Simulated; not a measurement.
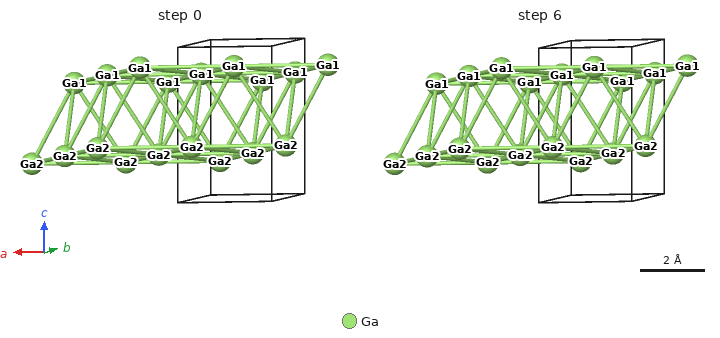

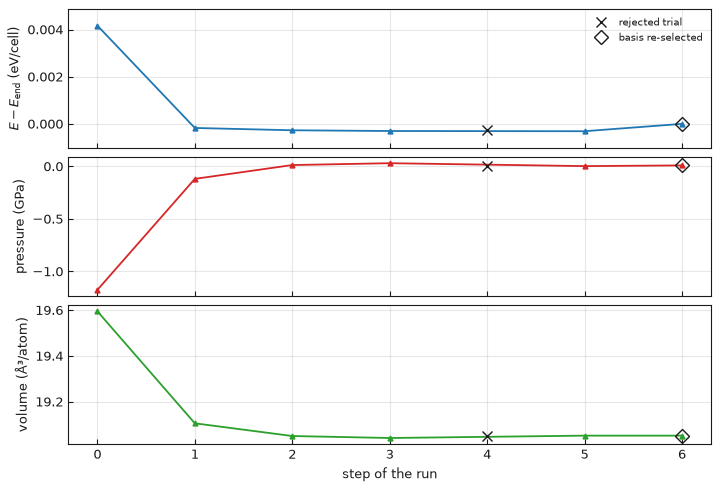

First and last geometry of a relaxation of solid Ga (built on the hcp type), with the history of the run. A ball-and-stick model of the cell of the calculation, repeated 3 × 3 × 1 with one cell outlined, seen from a free direction.

Method: DFT PBE, scalar-relativistic, plane waves, PAW. Set-up: plane-wave cutoff 420 eV; k-point mesh 16 × 16 × 8; occupations gaussian; smearing width 0.05 eV; no spin polarisation; cell and atoms relaxed; force threshold 0.01 eV/Å; at most 60 steps.

Q: What do the curves and the structures tell?

A: It converged. Over 4 accepted moves (6 points after the start) the energy falls by 4.2 meV per cell of the calculation. All forces vanish by symmetry, so only the cell relaxes. Pressure: −1.18 GPa at the start and 0.01 GPa at the end. The line search rejected the trial step at point 4 of the run. The SCF was repeated once at an unchanged geometry on a basis and grid sized afresh for the cell, which shifted the energy by 0.3 meV per cell of the calculation at most. The atoms keep their places relative to the cell (all moves are under 0.005 Å). The volume changes by −2.8 %, with a = b 3.026 → 2.991 Å (−1.1 %), c 4.942 → 4.917 Å (−0.5 %). Among the contacts that change: Ga1–Ga1 3.026 → 2.991 Å, Ga1–Ga2 3.026 → 3.004 Å. The space group stays P6_3/mmc (No. 194). The run took roughly 40 core-seconds on a shared host.
